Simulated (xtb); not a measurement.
**Run report: GeH3O, molecular dynamics**

System: GeH3O, multiplicity 2.
Method: GFN1-xTB (xtb 6.7.1).

The geometry was optimised with GFN1-xTB.

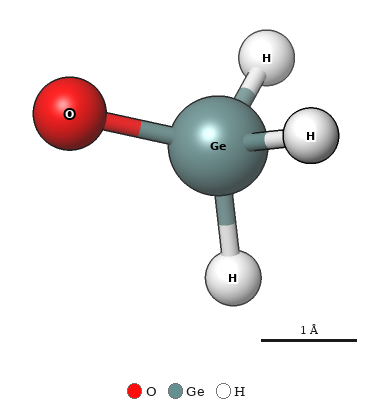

The starting structure (ball-and-stick view, seen at a tilt). Sticks mark near contacts. Bond lengths as drawn: Ge–H 1.50 Å and Ge–O 1.66 Å.

## Input (struc.xyz)
```
5
GeH3O
O     -1.44386800     0.36472700     0.74238100
Ge    -0.00519700    -0.01068500    -0.00043000
H     -0.12349000    -0.08546300    -1.49705900
H      0.54731900    -1.33883100     0.43577600
H      1.07513600     0.99665200     0.27793100
```

## File .CHRG
```
0
```

## File .UHF
```
1
```

## File detailed.inp
```
$md
   temp=300
   time=0.2
   step=0.5
   dump=20
   hmass=1
   shake=0
   nvt=false
$end
```

Command:
```bash
xtb struc.xyz --md --input detailed.inp --gfn 1 > out.txt
```

## Log
```
* xtb version 6.7.1
   ID    Z sym.   atoms
    1    8 O      1
    2   32 Ge     2
    3    1 H      3-5

           -------------------------------------------------
          |                Calculation Setup                |
           -------------------------------------------------

          program call               : xtb struc.xyz --md --input detailed.inp --gfn 1
          coordinate file            : struc.xyz
          omp threads                :                     1

           -------------------------------------------------
          |                 G F N 1 - x T B                 |
           -------------------------------------------------

      * Hamiltonian:
        H0-scaling (s, p, d)           1.850000    2.250000    2.000000
        zeta-weighting                 0.000000
      * Dispersion:
        s8                             2.400000
        a1                             0.630000
        a2                             5.000000
        s9                             0.000000
      * Repulsion:
        kExp                           1.500000
        rExp                           1.000000
      * Coulomb:
        alpha                          2.000000
        third order                    atomic
        anisotropic                    false
      * Halogen bond correction:
        rad-scale                      1.300000
        damping                        0.440000

          ...................................................
          :                      SETUP                      :
          :.................................................:
          :  # basis functions                  20          :
          :  # atomic orbitals                  19          :
          :  # shells                           11          :
          :  # electrons                        13          :
          :  # halogen bonds                     0          :
          :  max. iterations                   250          :
          :  Hamiltonian                  GFN1-xTB          :
          :  restarted?                      false          :
          :  GBSA solvation                  false          :
          :  PC potential                    false          :
          :  electronic temp.          300.0000000     K    :
          :  accuracy                    1.0000000          :
          :  -> integral cutoff          0.2500000E+02      :
          :  -> integral neglect         0.1000000E-07      :
          :  -> SCF convergence          0.1000000E-05 Eh   :
          :  -> wf. convergence          0.2000000E-04 e    :
          :  Broyden damping             0.4000000          :
          :  net charge                          0          :
          :  unpaired electrons                  1          :
          ...................................................

 iter      E             dE          RMSdq      gap      omega  full diag
   1     -7.8479376 -0.784794E+01  0.501E+00    7.60       0.0  T
   2     -7.7526325  0.953051E-01  0.414E+00    5.18       1.0  T
   3     -7.8327697 -0.801372E-01  0.367E+00    7.00       1.0  T
   4     -7.8920954 -0.593257E-01  0.130E+00    6.89       1.0  T
   5     -7.9090647 -0.169693E-01  0.135E-01    6.46       1.0  T
   6     -7.9090150  0.496713E-04  0.153E-01    6.46       1.0  T
   7     -7.9092081 -0.193094E-03  0.291E-02    6.41       1.5  T
   8     -7.9092114 -0.326810E-05  0.165E-02    6.41       2.7  T
   9     -7.9092139 -0.253122E-05  0.778E-03    6.42       5.8  T
  10     -7.9092144 -0.433169E-06  0.234E-03    6.41      19.1  T
  11     -7.9092144 -0.413210E-07  0.528E-04    6.41      84.6  T
  12     -7.9092144 -0.220798E-08  0.580E-06    6.41    7712.3  T
  13     -7.9092144 -0.834888E-13  0.528E-06    6.41    8471.9  T

   *** convergence criteria satisfied after 13 iterations ***

         #    Occupation            Energy/Eh            Energy/eV
      -------------------------------------------------------------
         1        2.0000           -0.7354787             -20.0134
         2        2.0000           -0.6506964             -17.7064
         3        2.0000           -0.5243442             -14.2681
         4        2.0000           -0.5243388             -14.2680
         5        2.0000           -0.5127247             -13.9519
         6        1.5004           -0.4788320             -13.0297
         7        1.4996           -0.4788291             -13.0296 (HOMO)
         8                         -0.2431015              -6.6151 (LUMO)
         9                         -0.2430932              -6.6149
        10                         -0.1957138              -5.3256
        11                         -0.1807013              -4.9171
        12                         -0.1807004              -4.9171
       ...                                ...                  ...
        19                          0.3964973              10.7892
      -------------------------------------------------------------
                  HL-Gap            0.2357277 Eh            6.4145 eV
             Fermi-level           -0.4198979 Eh          -11.4260 eV

 SCC (total)                   0 d,  0 h,  0 min,  0.007 sec
 SCC setup                      ...        0 min,  0.000 sec (  1.975%)
 Dispersion                     ...        0 min,  0.000 sec (  0.647%)
 classical contributions        ...        0 min,  0.000 sec (  0.311%)
 integral evaluation            ...        0 min,  0.001 sec ( 17.913%)
 iterations                     ...        0 min,  0.003 sec ( 46.868%)
 molecular gradient             ...        0 min,  0.002 sec ( 28.817%)
 printout                       ...        0 min,  0.000 sec (  3.194%)

         :::::::::::::::::::::::::::::::::::::::::::::::::::::
         ::                     SUMMARY                     ::
         :::::::::::::::::::::::::::::::::::::::::::::::::::::
         :: total energy              -7.874803719983 Eh    ::
         :: gradient norm              0.000011578131 Eh/a0 ::
         :: HOMO-LUMO gap              6.414476865075 eV    ::
         ::.................................................::
         :: SCC energy                -7.909214411220 Eh    ::
         :: -> electrostatic           0.061036987241 Eh    ::
         :: repulsion energy           0.035199428858 Eh    ::
         :: dispersion energy         -0.000788737621 Eh    ::
         :: halogen bond corr.         0.000000000000 Eh    ::
         :: add. restraining           0.000000000000 Eh    ::
         :: total charge               0.000000000000 e     ::
         :::::::::::::::::::::::::::::::::::::::::::::::::::::

           -------------------------------------------------
          |                Property Printout                |
           -------------------------------------------------

    * Orbital Energies and Occupations

         #    Occupation            Energy/Eh            Energy/eV
      -------------------------------------------------------------
         1        2.0000           -0.7354787             -20.0134
         2        2.0000           -0.6506964             -17.7064
         3        2.0000           -0.5243442             -14.2681
         4        2.0000           -0.5243388             -14.2680
         5        2.0000           -0.5127247             -13.9519
         6        1.5004           -0.4788320             -13.0297
         7        1.4996           -0.4788291             -13.0296 (HOMO)
         8                         -0.2431015              -6.6151 (LUMO)
         9                         -0.2430932              -6.6149
        10                         -0.1957138              -5.3256
        11                         -0.1807013              -4.9171
        12                         -0.1807004              -4.9171
        13                         -0.1015143              -2.7623
        14                         -0.1014992              -2.7619
        15                         -0.0984873              -2.6800
        16                          0.0140176               0.3814
        17                          0.3216153               8.7516
        18                          0.3962697              10.7830
        19                          0.3964973              10.7892
      -------------------------------------------------------------
                  HL-Gap            0.2357277 Eh            6.4145 eV
             Fermi-level           -0.4198979 Eh          -11.4260 eV

  Mulliken/CM5 charges         n(s)   n(p)   n(d)
     1O    -0.45794 -0.50387   1.766  4.692  0.000
     2Ge    0.36596  0.21228   1.287  1.825  0.521
     3H     0.03066  0.09720   0.969  0.000  0.000
     4H     0.03069  0.09723   0.969  0.000  0.000
     5H     0.03062  0.09716   0.969  0.000  0.000

Wiberg/Mayer (AO) data.
largest (>0.10) Wiberg bond orders for each atom

 ---------------------------------------------------------------------------
     #   Z sym  total        # sym  WBO       # sym  WBO       # sym  WBO
 ---------------------------------------------------------------------------
     1   8 O    1.948 --     2 Ge   1.776
     2  32 Ge   4.053 --     1 O    1.776     5 H    0.759     3 H    0.759
                             4 H    0.759
     3   1 H    0.839 --     2 Ge   0.759
     4   1 H    0.839 --     2 Ge   0.759
     5   1 H    0.839 --     2 Ge   0.759
 ---------------------------------------------------------------------------

Topologies differ in total number of bonds
Writing topology from bond orders to xtbtopo.mol

 dipole moment from electron density (au)
     X       Y       Z
   1.6275  -0.4249  -0.8403  total (Debye):    4.779

           -------------------------------------------------
          | TOTAL ENERGY               -7.874803719983 Eh   |
          | GRADIENT NORM               0.000011578131 Eh/α |
          | HOMO-LUMO GAP               6.414476865075 eV   |
           -------------------------------------------------
           -------------------------------------------------
          |               Molecular Dynamics                |
           -------------------------------------------------
 trajectories on xtb.trj or xtb.trj.<n>

 MD time /ps        :    0.20
 dt /fs             :    0.50
 SCC accuracy       :    2.00
 temperature /K     :  300.00
 max steps          :   400
 block length (av.) :  5000
 dumpstep(trj) /fs  :   20.00    40
 dumpstep(coords)/fs: 1000.00  2000
 H atoms mass (amu) :     1
 # deg. of freedom  :    15
 SHAKE off
         time (ps)    <Epot>      Ekin   <T>   T     Etot       error
      0    0.00      0.00000   0.0399    0.    0.    -7.83490    0.0000
    200    0.10     -7.82622   0.0139  413.  585.    -7.85563    0.0002
 average properties
 Epot               :  -7.8458469472409611
 Epot (accurate SCC):  -7.8653085429761056
 Ekin               :   9.8773417693871698E-003
 Etot               :  -7.8359696054715737
 T                  :   415.86943761217049
 normal exit of md()

------------------------------------------------------------------------
------------------------------------------------------------------------
 total:
 *  cpu-time:     0 d,  0 h,  0 min,  2.154 sec
 * ratio c/w:     0.984 speedup
 SCF:
 *  cpu-time:     0 d,  0 h,  0 min,  0.007 sec
 * ratio c/w:     0.883 speedup
 MD:
 *  cpu-time:     0 d,  0 h,  0 min,  2.138 sec
 * ratio c/w:     0.985 speedup
```

## Standard error
```
normal termination of xtb
```

## Trajectory as extended XYZ (Å, eV, eV/Å), 10 frames, from step=0 to step=9
```
5
Properties=species:S:1:pos:R:3 step=0 time_fs=0.0 energy=-214.28433
O    -1.4439    0.3647    0.7424
Ge   -0.0052   -0.0107   -0.0004
H    -0.1235   -0.0855   -1.4971
H     0.5473   -1.3388    0.4358
H     1.0751    0.9967    0.2779
5
Properties=species:S:1:pos:R:3 step=1 time_fs=20.0 energy=-214.05674
O    -1.4807    0.3540    0.7509
Ge    0.0120   -0.0036   -0.0033
H    -0.3347   -0.2391   -1.3621
H     0.1520   -1.3599    0.3928
H     1.0938    0.9919    0.1375
5
Properties=species:S:1:pos:R:3 step=2 time_fs=40.0 energy=-214.04251
O    -1.4106    0.3436    0.7267
Ge   -0.0158    0.0079    0.0051
H    -0.0772   -0.5417   -1.3883
H     0.5344   -1.3946    0.1292
H     1.3550    0.6600    0.2097
5
Properties=species:S:1:pos:R:3 step=3 time_fs=60.0 energy=-214.16467
O    -1.4834    0.3747    0.7715
Ge    0.0109   -0.0105   -0.0080
H    -0.2779   -0.1026   -1.5399
H     0.3300   -1.4133    0.4435
H     0.9789    1.0775    0.2772
5
Properties=species:S:1:pos:R:3 step=4 time_fs=80.0 energy=-214.03073
O    -1.4848    0.3831    0.7553
Ge    0.0034   -0.0178   -0.0014
H    -0.2545    0.3024   -1.5729
H     0.7527   -1.3198    0.4917
H     1.1074    0.9725    0.0466
5
Properties=species:S:1:pos:R:3 step=5 time_fs=100.0 energy=-214.14053
O    -1.4229    0.3815    0.7171
Ge   -0.0078   -0.0178    0.0135
H    -0.1307    0.1535   -1.6174
H     0.6692   -1.3036    0.0867
H     0.8844    1.1333    0.0241
5
Properties=species:S:1:pos:R:3 step=6 time_fs=120.0 energy=-214.08192
O    -1.5164    0.3934    0.7804
Ge    0.0159   -0.0190   -0.0098
H    -0.1168    0.0843   -1.5581
H     0.4344   -1.3244    0.4534
H     0.8791    1.1161    0.2782
5
Properties=species:S:1:pos:R:3 step=7 time_fs=140.0 energy=-214.01192
O    -1.3751    0.3487    0.7261
Ge   -0.0282   -0.0007   -0.0089
H     0.1003   -0.2188   -1.4030
H     0.8297   -1.1919    0.7033
H     1.2102    0.6744    0.6764
5
Properties=species:S:1:pos:R:3 step=8 time_fs=160.0 energy=-214.13718
O    -1.4734    0.3691    0.7840
Ge   -0.0024   -0.0074   -0.0181
H     0.1690   -0.1767   -1.5143
H     0.4896   -1.3161    0.7203
H     1.1802    0.9175    0.5123
5
Properties=species:S:1:pos:R:3 step=9 time_fs=180.0 energy=-214.00956
O    -1.4434    0.3531    0.7318
Ge    0.0044   -0.0050   -0.0021
H    -0.4295   -0.0706   -1.5054
H     0.2074   -1.4713    0.6093
H     1.0863    1.0468    0.2875
```

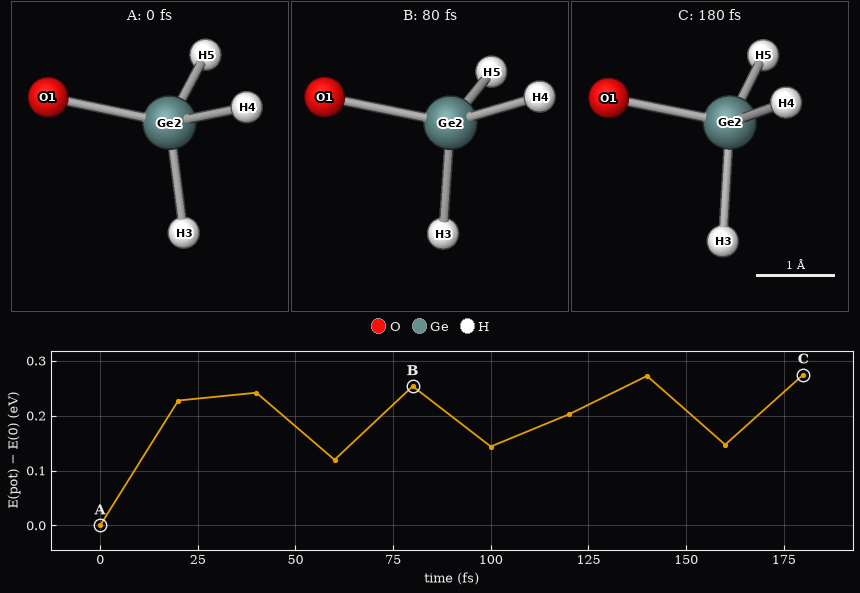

Frames of the molecular dynamics (ball-and-stick, seen at a tilt) above the curves, on which the letters mark them. The trajectory kept here has 10 frames over 180 fs. The potential energy ends 0.275 eV above its first value. After an unweighted best fit of the last frame on the first, the root-mean-square displacement is 0.16 Å.

## Key numbers

```csv
quantity,value
outcome,finished
trajectory,"10 frames kept, 180 fs"
electrons treated,13
potential energy (first step),−7.874804 hartree
dispersion energy (first step),−0.000789 hartree
basis functions (first step),20
hardware,"1 thread of Intel Xeon @ 2.50GHz (Skylake/Cascade Lake), 189 GiB of memory available, shared host"
wall time,2.3 s
peak memory,0.072 GiB
```

## Remarks

Settings chosen away from the usual ones: method = gfn1-xtb; task = md; geo = {"prev": "A"}; x = {"md_temperature": 300, "md_time": 0.2, "time_step": 0.5, "md_dump": 20, "hydrogen_mass": 1, "shake": 0, "nvt": "false"}. The record of the run, not the program, notes: no spin polarisation: high-spin states lie too high. So short a trajectory is not equilibrated.
